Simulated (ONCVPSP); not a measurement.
# Probing ONCVPSP with odd inputs (Co, ONCV)

A potential is built and tested first. Its input is then changed in one place at a time, on purpose and often against sense, to learn how the program reacts.

Program: ONCVPSP 4.0.1. Reference atom: LDA (Perdew-Zunger), scalar-relativistic, spherical and spin-unpolarised. All values are calculated.

## Step 1: The atom and the settings

Typed settings, in words:

* element: cobalt (Co, Z = 27)
* type: optimised norm-conserving Vanderbilt (ONCV)
* frozen core: [Ne] 3s2
* valence charge: 15
* reference configuration: 3p6 3d7 4s1.5 (charge +0.5)
* partial waves: 4s: rc 2.20 bohr, ncon 4, nbas 7, qcut 3.1 1/bohr, 3 projectors, debl 1.4 Ha; 3p: rc 0.90 bohr, ncon 5, nbas 8, qcut 8.7 1/bohr, 1 projector; 3d: rc 0.80 bohr, ncon 4, nbas 7, qcut 14.2 1/bohr, 2 projectors, debl 1.6 Ha
* local potential: polynomial inside 0.55 bohr (lpopt 3, dvloc0 1 Ha)
* core correction: Teter function, fcfact 6, rcfact 1.3

## Step 2: The input that generates

Contents of Co.dat:

```
# ATOM AND REFERENCE CONFIGURATION
# atsym  z   nc   nv     iexc    psfile
  Co 27.00    4    3        3      upf
#
#   n    l    f
    1    0    2.00
    2    0    2.00
    2    1    6.00
    3    0    2.00
    3    1    6.00
    3    2    7.00
    4    0    1.50
#
# PSEUDOPOTENTIAL AND OPTIMIZATION
# lmax
    2
#
#   l,   rc,      ep,       ncon, nbas, qcut
    0    2.20    0.00    4    7    3.10
    1    0.90    0.00    5    8    8.70
    2    0.80    0.00    4    7   14.20
#
# LOCAL POTENTIAL
# lloc, lpopt,  rc(5),   dvloc0
    4    3    0.55    1.00
#
# VANDERBILT-KLEINMAN-BYLANDER PROJECTORs
# l, nproj, debl
    0    3    1.40
    1    1    2.50
    2    2    1.60
#
# MODEL CORE CHARGE
# icmod, fcfact, rcfact
    3    6.00    1.30
#
# LOG DERIVATIVE ANALYSIS
# epsh1, epsh2, depsh
   -4.00    5.00    0.02
#
# OUTPUT GRID
# rlmax, drl
    6.00    0.01
#
# TEST CONFIGURATIONS
# ncnf
    4
# nvcnf
#   n    l    f
    3
    3    1    6.00
    3    2    7.00
    4    0    2.00
#
    3
    3    1    6.00
    3    2    7.00
    4    0    1.00
#
    3
    3    1    6.00
    3    2    7.00
    4    0    0.00
#
    3
    3    1    6.00
    3    2    8.00
    4    0    1.00
#
```

The run is started by

```sh
$ oncvpsp.x < Co.dat > Co.out
```

What the program wrote to Co.out (without the consistency checks and plot data):

```text
ONCVPSP  (Optimized Norm-Conservinng Vanderbilt PSeudopotential)
scalar-relativistic version 4.0.1

#   n    l    f        energy (Ha)
    1    0    2.00    -2.7859742E+02
    2    0    2.00    -3.3121515E+01
    2    1    6.00    -2.8431137E+01
    3    0    2.00    -3.8999145E+00
    3    1    6.00    -2.5639978E+00
    3    2    7.00    -4.6608516E-01
    4    0    1.50    -3.4010851E-01

Reference configufation results
  iterations    27
  all-electron total energy (Ha)   -1.39063703D+03

Begin loop to  construct optimized pseudo wave functions
and semi-local pseudopoentials for all angular momenta

   Wellstate for l =  0  n =  6
     eigenvalue =   1.0599
     asymptotic potential =   1.5599
     half-point radius =  5.3834

   Wellstate for l =  0  n =  6
     eigenvalue =   2.4599
     asymptotic potential =   2.9599
     half-point radius =  3.6867

Calculating optimized projector #   1

 for l=   0

    Fraction of norm inside rc  0.341486
    Optimizing pswf for qcut=   3.09 a_B^-1,  ecut=   4.78 Ha
    Residual kinetic energy error=  1.07D-03 Ha

    Energy error per electron        Cutoff
         Ha          eV             Ha
         0.01000     0.27211        3.01
         0.00100     0.02721        5.10
         0.00010     0.00272       18.58
         0.00001     0.00027       24.24

Calculating optimized projector #   2

 for l=   0

    Fraction of norm inside rc  0.120675
    Optimizing pswf for qcut=   3.09 a_B^-1,  ecut=   4.78 Ha
    Residual kinetic energy error=  3.61D-03 Ha

    Energy error per electron        Cutoff
         Ha          eV             Ha
         0.01000     0.27211        4.08
         0.00100     0.02721        6.07
         0.00010     0.00272       18.81
         0.00001     0.00027       33.99

Calculating optimized projector #   3

 for l=   0

    Fraction of norm inside rc  0.137790
    Optimizing pswf for qcut=   3.09 a_B^-1,  ecut=   4.78 Ha
    Residual kinetic energy error=  9.32D-02 Ha

    Energy error per electron        Cutoff
         Ha          eV             Ha
         0.01000     0.27211        8.44
         0.00100     0.02721       24.88
         0.00010     0.00272       44.46
         0.00001     0.00027       50.40

Calculating optimized projector #   1

 for l=   1

    Fraction of norm inside rc  0.651902
    Optimizing pswf for qcut=   8.70 a_B^-1,  ecut=  37.85 Ha
    Residual kinetic energy error=  2.23D-03 Ha

    Energy error per electron        Cutoff
         Ha          eV             Ha
         0.01000     0.27211       27.62
         0.00100     0.02721      101.75
         0.00010     0.00272      221.75
         0.00001     0.00027      254.81

   Wellstate for l =  2  n =  4
     eigenvalue =   1.1339
     asymptotic potential =   1.6339
     half-point radius =  2.5077

Calculating optimized projector #   1

 for l=   2

    Fraction of norm inside rc  0.410712
    Optimizing pswf for qcut=  14.18 a_B^-1,  ecut= 100.53 Ha
    Residual kinetic energy error=  2.41D-03 Ha

    Energy error per electron        Cutoff
         Ha          eV             Ha
         0.01000     0.27211       87.62
         0.00100     0.02721      146.74
         0.00010     0.00272      265.54
         0.00001     0.00027      359.22

Calculating optimized projector #   2

 for l=   2

    Fraction of norm inside rc  0.093323
    Optimizing pswf for qcut=  14.18 a_B^-1,  ecut= 100.53 Ha
    Residual kinetic energy error=  9.37D-04 Ha

    Energy error per electron        Cutoff
         Ha          eV             Ha
         0.01000     0.27211       79.55
         0.00100     0.02721       99.71
         0.00010     0.00272      160.58
         0.00001     0.00027      284.96

Construct Vanderbilt / Kleinmman-Bylander projectors

B matrix Hermiticity error, ll=   0
   1   2   -5.2186E-05
   1   3   -1.2314E-04
   2   3   -5.9564E-05

  Orthonormal projector coefficients  2.2423E+01  4.5597E+00  5.3794E-01

B matrix Hermiticity error, ll=   2
   1   2    2.0594E-04

  Orthonormal projector coefficients -2.4277E+01 -6.2384E+00

Model core correction analysis
  based on d2Exc/dn_idn_j

d2excae - all-electron derivatives

   -3.689671D-02   -2.823874D-02   -3.110023D-03
   -2.823878D-02   -2.573698D-02   -8.033778D-03
   -3.109760D-03   -8.031258D-03   -3.427705D-02

d2excps - pseudofunction derivatives with no core correction

   -4.452363D-02   -3.579876D-02   -2.812127D-03
   -3.579901D-02   -3.155971D-02   -8.082703D-03
   -2.812123D-03   -8.080533D-03   -3.453862D-02

rms 2nd derivative error    4.791608E-03

rmatch, rhocmatch    0.3991   50.4152

Teter function model core charge with specified parameters

d2excps - pseudofunction derivatives with core correction

   -4.135812D-02   -3.299291D-02   -2.800157D-03
   -3.299312D-02   -2.901990D-02   -8.072377D-03
   -2.800153D-03   -8.070207D-03   -3.453857D-02

rms 2nd derivative error    2.908814E-03

Pseudoatom total energy -107.003399

Diagnostic tests using Vanderbilt-Kleinman-Bylander pseudopotentials
  1 or more projectors used as specified by nproj input data

   l    rcore       rmatch      e in        delta e   norm test  slope test

   0   2.2083127   2.2753618  -0.3401085  -0.0000007   1.0000223   1.0000924
   0   2.2083127   2.2753618   1.0598915   0.0000002   1.0001385   1.0001385
   0   2.2083127   2.2753618   2.4598915   0.0000264   1.0001845   1.0001845

   1   0.9002507   0.9275842  -2.5639978  -0.0000604   0.9999929   1.0000421

   2   0.8035295   0.8279264  -0.4660852   0.0000380   1.0001375   1.0000842
   2   0.8035295   0.8279264   1.1339148  -0.0000072   1.0003780   1.0003780

 Testing for bound ghosts
   n   l    E NL Schr. Eq   E Basis Diag.   E Cutoff

       0                       -5.026591     53.43  WARNING - GHOST(-)
   1   0       -0.340109       -0.336583     53.43

   2   1       -2.564058       -2.561401    273.98

   3   2       -0.466047       -0.391517    398.40

 Testing for highly-localized positive-energy ghosts
       l    <radius>/rc     E Basis Diag.   E Cutoff

       0        0.719777        5.599232     53.43  WARNING - GHOST(+)

       0        0.974432       38.770799     53.43  WARNING - GHOST(+)

Test configuration 0

   n   l     f        eae           eps        diff
   1   0  2.0000 -278.59742003
   2   0  2.0000  -33.12151480
   2   1  6.0000  -28.43113667
   3   0  2.0000   -3.89991453
   3   1  6.0000   -2.56399780   -2.56405821   -6.04D-05
   3   2  7.0000   -0.46608516   -0.46604715    3.80D-05
   4   0  1.5000   -0.34010851   -0.34010926   -7.45D-07

    Total energies and differences
      AE_ref= -1.39063703D+03  AE_tst= -1.39063703D+03  dif=  0.00D+00
      PS_ref= -1.07003399D+02  PS_tst= -1.07003399D+02  dif= -1.42D-14
      PSP excitation error=  1.42D-14

Test configuration 1

   n   l     f        eae           eps        diff
   1   0  2.0000 -278.44047602
   2   0  2.0000  -32.96763507
   2   1  6.0000  -28.27699050
   3   0  2.0000   -3.74364776
   3   1  6.0000   -2.40753362   -2.40857123   -1.04D-03
   3   2  7.0000   -0.31085962   -0.31150295   -6.43D-04
   4   0  2.0000   -0.20874681   -0.20859398    1.53D-04

    Total energies and differences
      AE_ref= -1.39063703D+03  AE_tst= -1.39077379D+03  dif= -1.37D-01
      PS_ref= -1.07003399D+02  PS_tst= -1.07140127D+02  dif= -1.37D-01
      PSP excitation error= -3.01D-05

Test configuration 2

   n   l     f        eae           eps        diff
   1   0  2.0000 -278.76958175
   2   0  2.0000  -33.28968546
   2   1  6.0000  -28.59965409
   3   0  2.0000   -4.07073877
   3   1  6.0000   -2.73499410   -2.73379861    1.20D-03
   3   2  7.0000   -0.63522132   -0.63431089    9.10D-04
   4   0  1.0000   -0.48068046   -0.48098541   -3.05D-04

    Total energies and differences
      AE_ref= -1.39063703D+03  AE_tst= -1.39043218D+03  dif=  2.05D-01
      PS_ref= -1.07003399D+02  PS_tst= -1.06798461D+02  dif=  2.05D-01
      PSP excitation error= -8.81D-05

Test configuration 3

   n   l     f        eae           eps        diff
   1   0  2.0000 -279.15150737
   2   0  2.0000  -33.66063811
   2   1  6.0000  -28.97155651
   3   0  2.0000   -4.44783560
   3   1  6.0000   -3.11230055   -3.10761750    4.68D-03
   3   2  7.0000   -1.00664548   -1.00326317    3.38D-03

    Total energies and differences
      AE_ref= -1.39063703D+03  AE_tst= -1.38980433D+03  dif=  8.33D-01
      PS_ref= -1.07003399D+02  PS_tst= -1.06169708D+02  dif=  8.34D-01
      PSP excitation error= -9.88D-04

Test configuration 4

   n   l     f        eae           eps        diff
   1   0  2.0000 -278.26699679
   2   0  2.0000  -32.77277994
   2   1  6.0000  -28.08431234
   3   0  2.0000   -3.56829225
   3   1  6.0000   -2.23688777   -2.23472966    2.16D-03
   3   2  8.0000   -0.16536198   -0.16433552    1.03D-03
   4   0  1.0000   -0.16934149   -0.17062559   -1.28D-03

    Total energies and differences
      AE_ref= -1.39063703D+03  AE_tst= -1.39081934D+03  dif= -1.82D-01
      PS_ref= -1.07003399D+02  PS_tst= -1.07184511D+02  dif= -1.81D-01
      PSP excitation error= -1.19D-03
```

Wall time 5.9 s (1 thread, shared host).

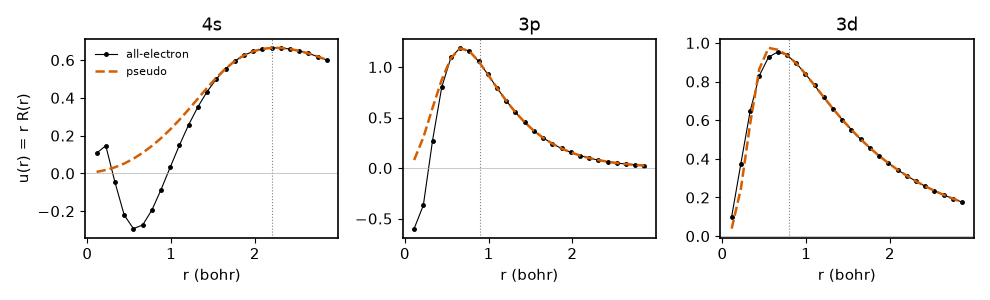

All-electron and pseudo partial waves (4s, 3p, 3d), with the matching radii dotted. The curves join 26 sampled radii, too few to resolve the innermost nodes.

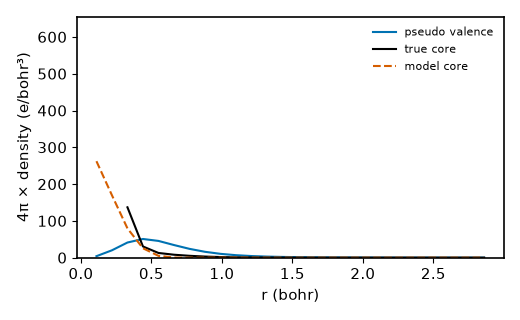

Valence density, true core and model core. The true core is left out near the nucleus, where the program caps it.

## Step 3: The configuration tests of the same run

The tests as a table, with energies relative to 3p6 3d7 4s1.5.

| valence configuration | charge | ΔE all-electron (eV) | error AE − PS (meV) |
| --- | --- | --- | --- |
| 3p6 3d7 4s2 | 0 | -3.721 | -0.8 |
| 3p6 3d7 4s1 | +1 | 5.574 | -2.4 |
| 3p6 3d7 4s0 | +2 | 22.659 | -27 |
| 3p6 3d8 4s1 | 0 | -4.961 | -32 |

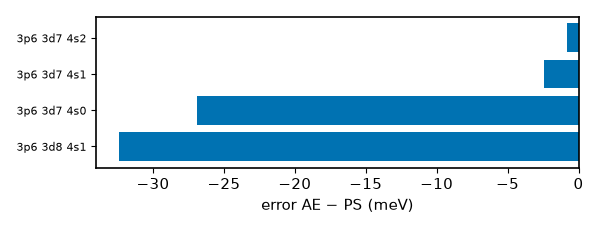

Error of the potential in each test configuration.

## Step 4: Logarithmic derivatives

Taken from the files of the generation run. The phase is arctan(r·R′/R) of the radial function R, unwrapped, with energies in Ha. A pole is an energy at which the radial function vanishes at the test radius. The pseudo phase is shifted by a multiple of π to meet the all-electron one at the reference energy. Levels narrower than the energy grid can be missing from the poles. The last column is the largest difference on the grid between −0.5 and +0.5 Ha.

```tsv
channel	radius (bohr)	reference (Ha)	poles AE	poles PS	energies with phases within 0.05 rad (Ha)	largest difference near zero (rad)
s	2.23	-0.34	-3.89, 1.17	1.17	above -3.8	0.000
p	0.91	-2.56	1.92	1.77	the whole range	0.004
d	0.81	-0.47	4.77	4.77	the whole range	0.000
```

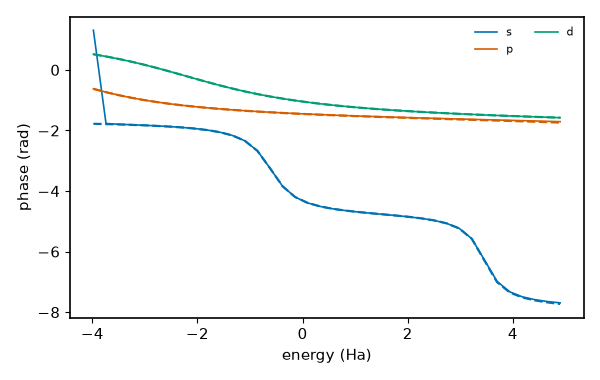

Phases by channel: all-electron solid, pseudo dashed.

## Step 5: Plane-wave cutoff and ghosts

From the same output: the cutoffs (Ha) at which the residual kinetic energy of the hardest occupied pseudo-wave falls to 1 and 0.1 mHa per electron are 147 Ha and 266 Ha.

The program's own ghost test: GHOST(-) flagged for s at -136.8 eV; GHOST(+) flagged for s at 152.4 eV, s at 1055.0 eV.

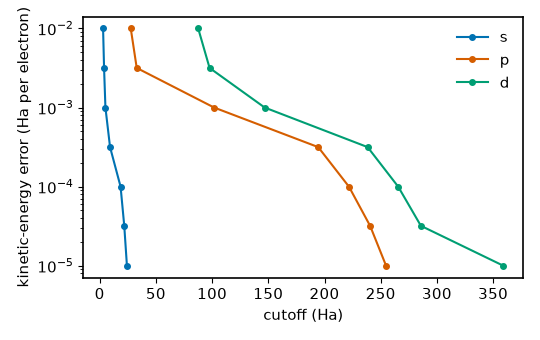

Convergence profile of the first projector's wave in each channel.

## Step 6: Changed on purpose: lloc set to 0

Edit Co.dat of step 2 so:

```diff
@@ -24,3 +24,3 @@
 # lloc, lpopt,  rc(5),   dvloc0
-    4    3    0.55    1.00
+    0    3    0.55    1.00
 #
```

The run is started by

```sh
$ oncvpsp.x < Co.dat > Co.out
```

What the program wrote to Co.out (without the consistency checks and plot data):

```text
ONCVPSP  (Optimized Norm-Conservinng Vanderbilt PSeudopotential)
scalar-relativistic version 4.0.1 03/01/2019

While it is not required under the terms of the GNU GPL, it is
suggested that you cite D. R. Hamann, Phys. Rev. B 88, 085117 (2013)
in any publication utilizing these pseudopotentials.

test_data: rc < rc(lloc) for l = 1.  Not allowed.
test_data: rc < rc(lloc) for l = 2.  Not allowed.
ERROR: test_data found   2 ERROR; stopping
```

Wall time 0.01 s (1 thread, shared host).

The program refuses the input: "test_data: rc < rc(lloc) for l = 1. Not allowed.". The reason: the input breaks a rule of the program: no channel may have a smaller radius than the local channel.

## Step 7: Changed on purpose: drl set to 0.5 bohr

Edit Co.dat of step 2 so:

```diff
@@ -42,3 +42,3 @@
 # rlmax, drl
-    6.00    0.01
+    6.00    0.50
 #
```

The run is started by

```sh
$ oncvpsp.x < Co.dat > Co.out
```

What the program wrote to Co.out (without the consistency checks and plot data):

```text
[... the first 227 lines are left out ...]
   3   0  2.0000   -4.07073877
   3   1  6.0000   -2.73499410   -2.73379861    1.20D-03
   3   2  7.0000   -0.63522132   -0.63431089    9.10D-04
   4   0  1.0000   -0.48068046   -0.48098541   -3.05D-04

    Total energies and differences
      AE_ref= -1.39063703D+03  AE_tst= -1.39043218D+03  dif=  2.05D-01
      PS_ref= -1.07003399D+02  PS_tst= -1.06798461D+02  dif=  2.05D-01
      PSP excitation error= -8.81D-05

Test configuration 3

   n   l     f        eae           eps        diff
   1   0  2.0000 -279.15150737
   2   0  2.0000  -33.66063811
   2   1  6.0000  -28.97155651
   3   0  2.0000   -4.44783560
   3   1  6.0000   -3.11230055   -3.10761750    4.68D-03
   3   2  7.0000   -1.00664548   -1.00326317    3.38D-03

    Total energies and differences
      AE_ref= -1.39063703D+03  AE_tst= -1.38980433D+03  dif=  8.33D-01
      PS_ref= -1.07003399D+02  PS_tst= -1.06169708D+02  dif=  8.34D-01
      PSP excitation error= -9.88D-04

Test configuration 4

   n   l     f        eae           eps        diff
   1   0  2.0000 -278.26699679
   2   0  2.0000  -32.77277994
   2   1  6.0000  -28.08431234
   3   0  2.0000   -3.56829225
   3   1  6.0000   -2.23688777   -2.23472966    2.16D-03
   3   2  8.0000   -0.16536198   -0.16433552    1.03D-03
   4   0  1.0000   -0.16934149   -0.17062559   -1.28D-03

    Total energies and differences
      AE_ref= -1.39063703D+03  AE_tst= -1.39081934D+03  dif= -1.82D-01
      PS_ref= -1.07003399D+02  PS_tst= -1.07184511D+02  dif= -1.81D-01
      PSP excitation error= -1.19D-03
```

Wall time 5.1 s (1 thread, shared host).

The program runs through. It prints 1 bound and 2 positive-energy ghost lines; the largest excitation error is 32.4 meV, against 32.4 meV before the change.

## Step 8: Changed on purpose: nbas of l = 0 set to 11

Edit Co.dat of step 2 so:

```diff
@@ -18,3 +18,3 @@
 #   l,   rc,      ep,       ncon, nbas, qcut
-    0    2.20    0.00    4    7    3.10
+    0    2.20    0.00    4   11    3.10
     1    0.90    0.00    5    8    8.70
```

The run is started by

```sh
$ oncvpsp.x < Co.dat > Co.out
```

Output in Co.out (without the consistency checks and plot data):

```text
ONCVPSP  (Optimized Norm-Conservinng Vanderbilt PSeudopotential)
scalar-relativistic version 4.0.1 03/01/2019

While it is not required under the terms of the GNU GPL, it is
suggested that you cite D. R. Hamann, Phys. Rev. B 88, 085117 (2013)
in any publication utilizing these pseudopotentials.

test_data: must have ncon+2 <= nbas <= ncon+5, l=   0
ERROR: test_data found   1 ERROR; stopping
```

Run time: 0.01 s. Hardware: 1 thread, shared host.

The program refuses the input: "test_data: must have ncon+2 <= nbas <= ncon+5, l= 0".

## Step 9: Odd change: nproj of l = 1 set to 5

Edit Co.dat of step 2 so:

```diff
@@ -29,3 +29,3 @@
     0    3    1.40
-    1    1    2.50
+    1    5    2.50
     2    2    1.60
```

The run is started by

```sh
$ oncvpsp.x < Co.dat > Co.out
```

What the program wrote to Co.out (without the consistency checks and plot data):

```text
[... the first 332 lines are left out ...]
   3   0  2.0000   -4.07073877
   3   1  6.0000   -2.73499410   -2.73364892    1.35D-03
   3   2  7.0000   -0.63522132   -0.63430392    9.17D-04
   4   0  1.0000   -0.48068046   -0.48098768   -3.07D-04

    Total energies and differences
      AE_ref= -1.39063703D+03  AE_tst= -1.39043218D+03  dif=  2.05D-01
      PS_ref= -1.07009094D+02  PS_tst= -1.06804155D+02  dif=  2.05D-01
      PSP excitation error= -8.87D-05

Test configuration 3

   n   l     f        eae           eps        diff
   1   0  2.0000 -279.15150737
   2   0  2.0000  -33.66063811
   2   1  6.0000  -28.97155651
   3   0  2.0000   -4.44783560
   3   1  6.0000   -3.11230055   -3.10743801    4.86D-03
   3   2  7.0000   -1.00664548   -1.00323662    3.41D-03

    Total energies and differences
      AE_ref= -1.39063703D+03  AE_tst= -1.38980433D+03  dif=  8.33D-01
      PS_ref= -1.07009094D+02  PS_tst= -1.06175396D+02  dif=  8.34D-01
      PSP excitation error= -9.95D-04

Test configuration 4

   n   l     f        eae           eps        diff
   1   0  2.0000 -278.26699679
   2   0  2.0000  -32.77277994
   2   1  6.0000  -28.08431234
   3   0  2.0000   -3.56829225
   3   1  6.0000   -2.23688777   -2.23455706    2.33D-03
   3   2  8.0000   -0.16536198   -0.16432430    1.04D-03
   4   0  1.0000   -0.16934149   -0.17063756   -1.30D-03

    Total energies and differences
      AE_ref= -1.39063703D+03  AE_tst= -1.39081934D+03  dif= -1.82D-01
      PS_ref= -1.07009094D+02  PS_tst= -1.07190192D+02  dif= -1.81D-01
      PSP excitation error= -1.21D-03
```

Run time: 10 s. Hardware: 1 thread, shared host.

The program runs through. It prints 2 bound and 3 positive-energy ghost lines; the largest excitation error is 32.9 meV, against 32.4 meV before the change.

## Step 10: Results

The unchanged input:

| quantity | value |
| --- | --- |
| cutoffs for 1 and 0.1 mHa per electron, occupied waves | 147 Ha and 266 Ha |
| bound ghosts | s at -136.78 eV |
| GHOST(+) flags | s at 152 eV, s at 1055 eV |
| largest test error (AE − PS) | -32 meV, for 3p6 3d8 4s1 |
| largest phase difference near zero energy, channels read | 0.004 rad |
| rms error of d²Exc/dn², without and with the model core | 4.79 and 2.91 mHa |

| odd change | end |
| --- | --- |
| lloc set to 0 | refused |
| drl set to 0.5 bohr | ran through |
| nbas of l = 0 set to 11 | refused |
| nproj of l = 1 set to 5 | ran through |

The unchanged input by itself. A bound ghost (s) makes it unfit for use: electrons would fall into a state below the valence levels of that channel. By total energies transferability is fair: the largest error is 32 meV on 5.0 eV, for 3p6 3d8 4s1. By its cutoff, 147 Ha for the looser tolerance, it is very hard. The 3d wave sets it; 3p needs 102 Ha. Near zero energy the phases of the channels with partial waves agree within 0.004 rad.

2 of the 4 changed inputs ran to the end; their files were not put through the further tests.
